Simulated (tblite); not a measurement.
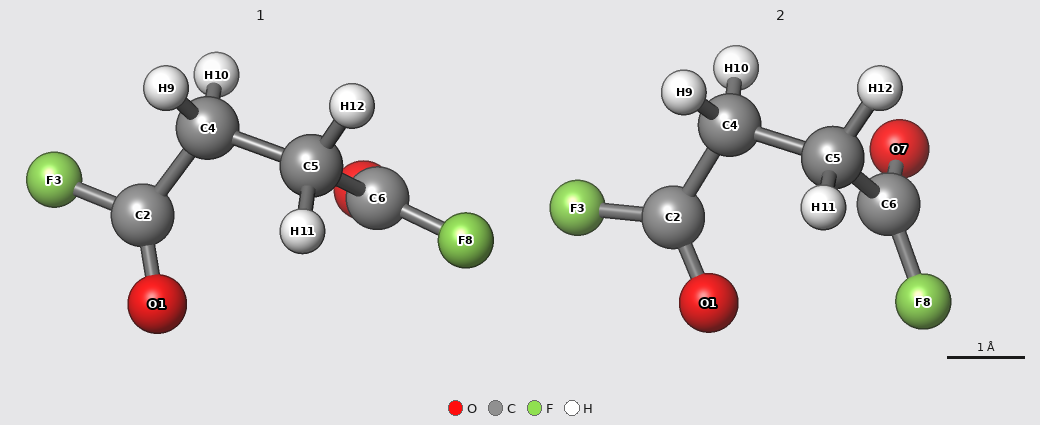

Two geometries of C₄H₄F₂O₂, drawn at one scale. One is the start of a relaxation, the other its converged end. The picture is a ball-and-stick view, seen at a tilt.

These are results of tblite, GFN2-xTB geometry optimisation, gas phase, not measurements. 

> Which one is relaxed?

Structure 1 is the relaxed one. The largest move after the best rigid fit is that of F8, 1.20 Å. By element the largest moves are F 1.20 Å, O 0.62 Å, H 0.41 Å, C 0.16 Å. Among the contacts that change: C6–O7 1.237 → 1.178 Å, C5–H12 1.130 → 1.093 Å, O1–C2 1.211 → 1.178 Å, C2–F3 1.379 → 1.360 Å. Among the angles between lasting bonds that change: C5–C6–O7 116.1° → 129.8°, C5–C6–F8 121.8° → 110.3°, F3–C2–C4 121.1° → 110.3°. Groups turn about C5–C6 by about 55°. Over 78 geometry steps the energy falls by 59.4 kJ/mol. Cost: 0.46 s on 1 thread of AMD EPYC 7R43 64-Core Processor, with other jobs on the host.
